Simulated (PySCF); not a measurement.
**C$_{3}$H$_{13}$NOSi$_{2}$: density, localisation and related maps**

The calculation's input:

```
{"job": {"kind": "nmr", "xc": "PBE0", "basis": "pcSseg-1"}, "charge": 0, "multiplicity": 1}
C     -1.295244     1.780505     0.111210
C     -1.017198     0.667457     1.113223
Si    -0.118421    -0.822564     0.327010
C     -1.305880    -1.719374    -0.872992
O      0.134323    -1.779932     1.642102
Si     1.857209    -0.295641    -0.746361
N      2.333876     1.277621    -0.215523
H     -1.942483     1.423308    -0.686723
H     -0.367582     2.131005    -0.335314
H     -1.786185     2.625313     0.592544
H     -0.412466     1.063976     1.930062
H     -1.957817     0.343359     1.561719
H     -2.265588    -1.927273    -0.406661
H     -0.890074    -2.669844    -1.199133
H     -1.494455    -1.130309    -1.764595
H      0.396737    -2.691541     1.556016
H      2.912641    -1.320625    -0.550229
H      1.761624    -0.139149    -2.203905
H      3.149136     1.705609    -0.624528
H      2.302698     1.488776     0.769042
```

Command:

```sh
OMP_NUM_THREADS=1 python probes_run.py task.json out
```

Geometry: GFN2-xTB.

Theory: PySCF, PBE0/pcSseg-1, SCF density, gas phase, non-relativistic.

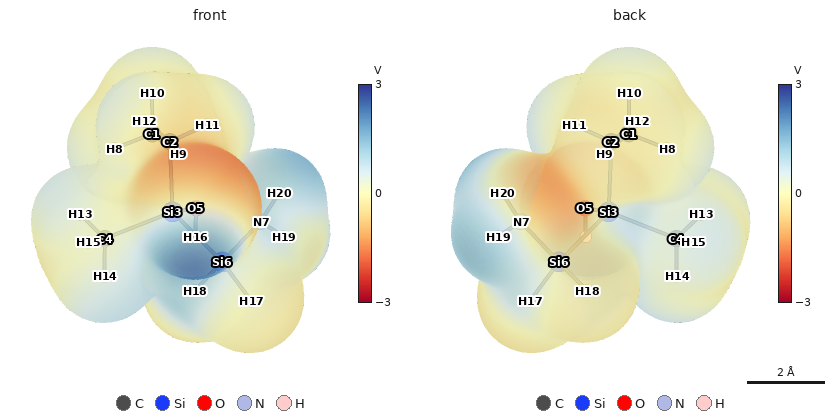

Figure 1. The electrostatic potential painted on the density surface at 0.002 e/bohr³, seen from the front and from behind; red is negative and blue positive.

Where is the surface potential most negative and most positive?

The most negative region (about −1.5 V) lies over O5, the most positive (about +2.3 V) over H16. O5 is a likely acceptor of a hydrogen bond.

What dipole moment does the calculation give?

Its dipole moment is 0.78 D.

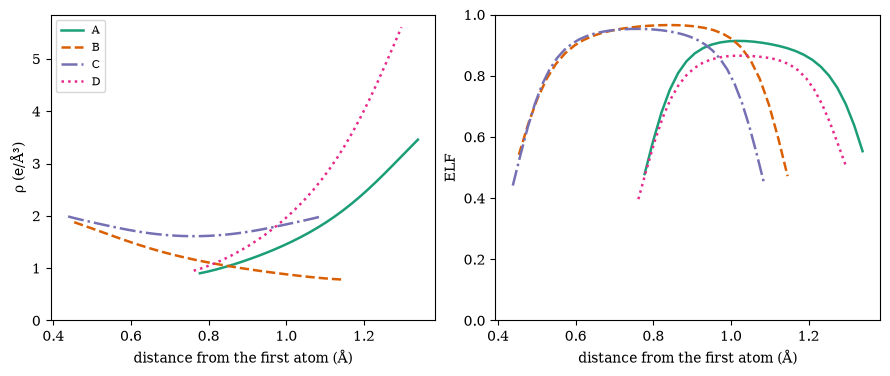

Figure 2. Total electron density and ELF along straight lines between neighbouring atoms. The curves leave out the atomic cores.

Which curve belongs to which contact (C–C, C–Si, Si–N and Si–O)? The first atom named is at distance zero.

Curve A: Si–N (1.73 Å): ρ at the midpoint is about 1.1 e/Å³; the ELF peaks at about 0.90 between the atoms; a polar covalent bond. Curve B: C–Si (1.91 Å): ρ at the midpoint is about 0.93 e/Å³; the ELF peaks at about 0.95 between the atoms: a shared electron pair. Curve C: C–C (1.52 Å): ρ at the midpoint is about 1.6 e/Å³; the ELF peaks at about 0.95 between the atoms: a shared electron pair. Curve D: Si–O (1.65 Å): the density is about 1.1 e/Å³ at the midpoint; the ELF peaks at about 0.85 between the atoms (a shared but strongly polarised pair).

The PBE0/pcSseg-1 NMR shielding run behind this (20 atoms in its input) needed 78 s (wall time) on one thread of Arm Neoverse N1, with a peak memory of 0.89 GiB. The host was shared with other jobs, which can slow a run.
